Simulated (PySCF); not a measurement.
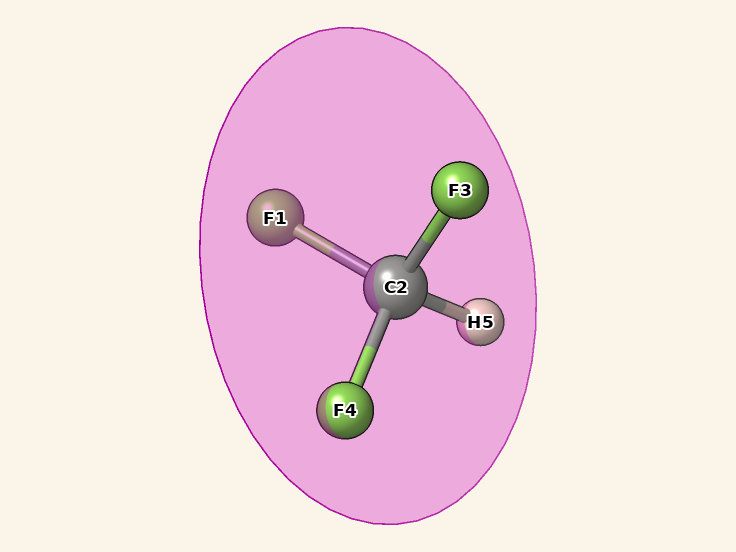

A disc through the centre of mass is drawn in. Distant atoms are faded towards the background colour. The computed structure is the end point of a PBE0-D3(BJ)/def2-SVP optimisation. No frequency run is at hand to confirm it as a minimum.

Q: Is the plane of the disc a mirror plane of the structure?

A: Yes. The reflection leaves C2, F4, H5 in place and moves F1 ↔ F3. The point group is C3v.

Run time: the PBE0-D3(BJ)/def2-SVP geometry optimisation behind this (5 atoms in its input) took 4.5 s on one thread of Arm Neoverse V1, with a peak memory of 0.28 GiB. The host was shared with other jobs.
